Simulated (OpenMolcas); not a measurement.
## Run report: Ti³⁺ complex, multiconfigurational calculation

System: Ti³⁺ with 6 ligands (CN; octahedron, 2.12 Å), neutralised by 6 outer point charges of +0.5 e, whose field is part of the energies.
Method: state-averaged CASSCF, active space 1 electron in the shell 3d, basis ANO-RCC-VTZP on the metal and ANO-RCC-VDZP on the ligands, DKH2 scalar Hamiltonian, spin-orbit coupling by RASSI with atomic mean-field integrals (OpenMolcas).

Input:
```
&GATEWAY
Coord
13

Ti 0.0 0.0 0.0
C 2.120000 0.000000 0.000000
N 3.280000 0.000000 0.000000
C 0.000000 2.120000 0.000000
N 0.000000 3.280000 0.000000
C -2.120000 0.000000 0.000000
N -3.280000 0.000000 0.000000
C 0.000000 -2.120000 0.000000
N 0.000000 -3.280000 0.000000
C 0.000000 0.000000 2.120000
N 0.000000 0.000000 3.280000
C 0.000000 0.000000 -2.120000
N 0.000000 0.000000 -3.280000
Basis=Ti.ANO-RCC-VTZP,C.ANO-RCC-VDZP,N.ANO-RCC-VDZP
Group=XYZ
NoMove
AngMom=0.0 0.0 0.0
AMFI
RICD
XField
3 Angstrom 0
5.880000 0.000000 0.000000 0.500000
0.000000 5.880000 0.000000 0.500000
0.000000 0.000000 5.880000 0.500000
&SEWARD
&RASSCF
FileOrb=start.orb
Symmetry=1
Spin=2
nActEl=1 0 0
Inactive=24 27
Ras2=5 0
CIRoot=5 5 1
SDav=5
CIMx=300
Iter=150 100
PrWF=0.3
OrbListing=Nothing
MaxOrb=0
LevShft=1.0
>>> COPY $Project.JobIph JOB001
&RASSI
NrOfJobIphs=1 5
1 2 3 4 5
IphNames
JOB001
EJob
SpinOrbit
DIPRint=1.0
SOCoupling=1000.0
Subsets=2
Property=9
'ANGMOM' 1 'ANGMOM' 2 'ANGMOM' 3 'MLTPL  1' 1 'MLTPL  1' 2 'MLTPL  1' 3
'AMFI' 1 'AMFI' 2 'AMFI' 3
SOProperty=3
'ANGMOM' 1 'ANGMOM' 2 'ANGMOM' 3
```

The file start.orb holds starting orbitals from an earlier step. A driver script formed the levels outside the program, from RASSI's spin-orbit matrix and the active-space energies, averaged over the components of each term or state.

Command:
```bash
OMP_NUM_THREADS=1 MOLCAS_MEM=2457 MOLCAS_PROJECT=a pymolcas a.inp > a.log  # once for each step of the input, in one work folder
```

Log (extracts):
```
--- SEWARD ---
Basis set label: TI.ANO-RCC...6S5P3D2F1G.

      Electronic valence basis set:
      ------------------
      Associated Effective Charge  22.000000 au
      Associated Actual Charge     22.000000 au
      Nuclear Model: Point charge

      Shell  nPrim  nBasis  Cartesian Spherical Contaminant
         s      21       6        X
         p      15       5        X
         d      10       3                 X
         f       6       2                 X
         g       4       1                 X
                  Relativistic Douglas-Kroll-Hess integrals:
                    - DKH order of Hamiltonian: 2
                    - DKH order of Properties : 0
                  Atomic mean-field integrals
--- RASSCF ---
Wave function specifications:
      -----------------------------

      Number of closed shell electrons         102
      Number of electrons in active shells       1
      Max number of holes in RAS1 space          0
      Max nr of electrons in RAS3 space          0
      Number of inactive orbitals               51
      Number of active orbitals                  5
      Number of secondary orbitals             171
      Spin quantum number                      0.5
      State symmetry                             1
Orbital specifications:
      -----------------------

      Symmetry species                           1   2
                                                ag  au
      Frozen orbitals                            0   0
      Inactive orbitals                         24  27
      Active orbitals                            5   0
      RAS1 orbitals                              0   0
      RAS2 orbitals                              5   0
      RAS3 orbitals                              0   0
      Secondary orbitals                        85  86
      Deleted orbitals                           0   0
      Number of basis functions                114 113
      Number of CSFs                             5
      Number of root(s) required                 5
      Iter CI   SX   CI       RASSCF       Energy    max ROT     max BLB   max BLB  Level Ln srch  Step   QN
          iter iter root      energy       change     param      element    value   shift minimum  type update
 Nr of preliminary CI iterations:   1
      Total energies have been shifted. Add                -1000.00 au
        1   1   15    0  -407.57206781    0.00E+00  -8.64E-02   24  29 1 -1.95E-01*  0.67   0.00    SX    NO
        2   1   14    0  -407.80542603   -2.33E-01*  4.53E-02   23  27 1 -1.20E-01*  0.74   0.00    SX    NO
        3   1   13    0  -407.85754319   -5.21E-02*  2.61E-02   24  29 1 -7.18E-02*  0.78   0.00    SX    NO
        4   1   13    0  -407.87446849   -1.69E-02*  1.54E-02   24  29 1 -4.31E-02*  0.79   0.00    SX    NO
        5   1   12    0  -407.88082264   -6.35E-03*  2.02E-02   23  27 1 -2.66E-02*  0.79   2.50    LS   YES
        6   1   12    0  -407.88473787   -3.92E-03* -1.27E-02   13  36 1  6.31E-03*  0.80   1.27    QN   YES
        7   1   11    0  -407.88511675   -3.79E-04* -6.70E-03   13  30 1  2.83E-03*  0.80   1.29    QN   YES
        8   1   10    0  -407.88517220   -5.55E-05* -2.88E-03   13  30 1  1.52E-03*  0.79   1.34    QN   YES
        9   1    9    0  -407.88518201   -9.81E-06* -7.68E-04   13  36 1 -6.24E-04*  0.79   1.29    QN   YES
       10   1    8    0  -407.88518353   -1.52E-06*  1.16E-04   19  28 2 -1.96E-04*  0.79   1.29    QN   YES
       11   1    8    0  -407.88518375   -2.24E-07*  3.89E-05   19  28 2 -6.36E-05   0.79   1.26    QN   YES
       12   1    6    0  -407.88518378   -3.29E-08* -2.50E-05   13  36 1  3.10E-05   0.79   1.33    QN   YES
       13   1    6    0  -407.88518379   -6.62E-09  -7.50E-06   13  36 1  1.21E-05   0.79   1.32    QN   YES
      Convergence after 13 iterations
       14   1    6    0  -407.88518379   -1.19E-09  -7.50E-06   19  51 2  3.53E-06   0.79   1.32    QN   YES
      Natural orbitals and occupation numbers for root  1
      sym 1:   1.000000   0.000000   0.000000   0.000000   0.000000
      Natural orbitals and occupation numbers for root  2
      sym 1:  -0.000000   1.000000   0.000000   0.000000  -0.000000
      Natural orbitals and occupation numbers for root  3
      sym 1:   1.000000   0.000000  -0.000000   0.000000   0.000000
::    RASSCF root number  1 Total energy:  -1407.93419113
::    RASSCF root number  2 Total energy:  -1407.93419113
::    RASSCF root number  3 Total energy:  -1407.93419113
::    RASSCF root number  4 Total energy:  -1407.81167279
::    RASSCF root number  5 Total energy:  -1407.81167279
--- RASSI ---
SPIN-FREE ENERGIES:
  (Shifted by EMIN (a.u.) =      -1407.9341911257)

 SF State       Relative EMIN(au)   Rel lowest level(eV)    D:o, cm**(-1)

     1             0.0000000000        0.0000000000              0.0000
     2             0.0000000000        0.0000000000              0.0000
     3             0.0000000005        0.0000000138              0.0001
     4             0.1225183368        3.3338937852          26889.6668
     5             0.1225183368        3.3338937852          26889.6668
     Dipole printing threshold changed to   1.00000000E+00
Eigenvalues of complex Hamiltonian:
   -----------------------------------
  (Shifted by EMIN (a.u.) =      -1407.9341911257)

 SO State       Relative EMIN(au)   Rel lowest level(eV)    D:o, cm**(-1)

     1            -0.0002698546        0.0000000000              0.0000
     2            -0.0002698546        0.0000000000              0.0000
     3            -0.0002698542        0.0000000092              0.0001
     4            -0.0002698542        0.0000000092              0.0001
     5             0.0005311987        0.0217977701            175.8109
     6             0.0005311987        0.0217977701            175.8109
     7             0.1225225921        3.3413526954          26949.8270
     8             0.1225225921        3.3413526954          26949.8270
     9             0.1225225921        3.3413526954          26949.8270
    10             0.1225225921        3.3413526954          26949.8270
Weights of the five most important spin-orbit-free states for each spin-orbit state.

 SO State  Total energy (au)           Spin-free states, spin, and weights
 -------------------------------------------------------------------------------------------------------
    1        -0.000270       2 0.5  0.5001    1 0.5  0.4999    4 0.5  0.0000    5 0.5  0.0000    3 0.5  0.0000
    2        -0.000270       1 0.5  0.5000    2 0.5  0.5000    4 0.5  0.0000    5 0.5  0.0000    3 0.5  0.0000
    3        -0.000270       3 0.5  0.6666    2 0.5  0.1667    1 0.5  0.1666    5 0.5  0.0000    4 0.5  0.0000
    4        -0.000270       3 0.5  0.6666    1 0.5  0.1668    2 0.5  0.1665    5 0.5  0.0000    4 0.5  0.0000
    5         0.000531       3 0.5  0.3333    2 0.5  0.3333    1 0.5  0.3333    5 0.5  0.0000    4 0.5  0.0000
    6         0.000531       3 0.5  0.3333    2 0.5  0.3333    1 0.5  0.3333    5 0.5  0.0000    4 0.5  0.0000
    7         0.122523       5 0.5  1.0000    3 0.5  0.0000    2 0.5  0.0000    1 0.5  0.0000    4 0.5  0.0000
    8         0.122523       5 0.5  1.0000    3 0.5  0.0000    2 0.5  0.0000    1 0.5  0.0000    4 0.5  0.0000
    9         0.122523       4 0.5  1.0000    1 0.5  0.0000    2 0.5  0.0000    3 0.5  0.0000    5 0.5  0.0000
   10         0.122523       4 0.5  1.0000    1 0.5  0.0000    2 0.5  0.0000    3 0.5  0.0000    5 0.5  0.0000
 -------------------------------------------------------------------------------------------------------
```

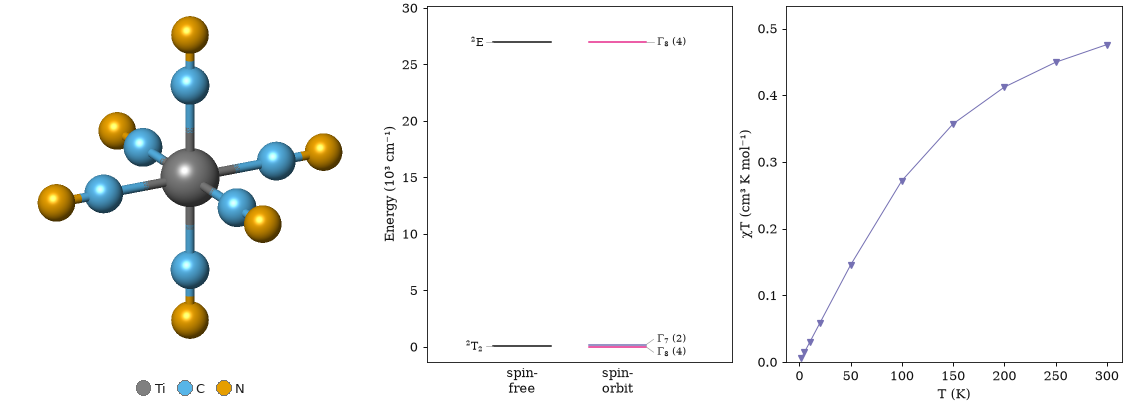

**Figure 1.** Ti³⁺ (3d) with 6 ligands, CN⁻ (bound by C), at 2.12 Å (arrangement: octahedron, Oh), neutralised by outer point charges of +0.5 e, and its levels and susceptibility. Labels give the representation in O, Td, D4 or D3 as the site allows (double group for half-integer spin) where it could be assigned and, in brackets, the degeneracy; spin-free states, where drawn, share the zero of the spin-orbit levels. Powder susceptibility by Van Vleck's formula. The ground level is Γ₈, 4-fold degenerate, 100 % from states of spin multiplicity 2. The next level lies at 176 cm⁻¹ (Γ₇). The lowest spin-free state is ²T₂; of the same spin there follows at 26,900 cm⁻¹ (²E) above it. A ligand-field fit to the spin-free states gives |10Dq| = 26,900 cm⁻¹. χT is 0.00597 cm³ K mol⁻¹ at 2 K and 0.476 at 300 K, an effective moment of 1.95 μB. The active orbitals hold 86 to 89 % metal character (Löwdin), and the Mulliken charge of the metal is +0.53.

Key numbers:

```
                                 quantity                                                                 value
                                  outcome                                                             converged
      energy of the lowest spin-free term                                                   −1407.93419 hartree
    energy of the lowest spin-orbit level                                                   −1407.93446 hartree
largest spread among components of a term                                                              0.0 cm⁻¹
                                 hardware  1 thread of Arm Neoverse V1, 24 GiB of memory available, shared host
                                wall time                                                                  31 s
                              peak memory                                                               0.2 GiB
```

Remarks:

To bear in mind: covalent bonds, ligand orbitals missing from the active space; distances are set from ionic radii, not optimised.
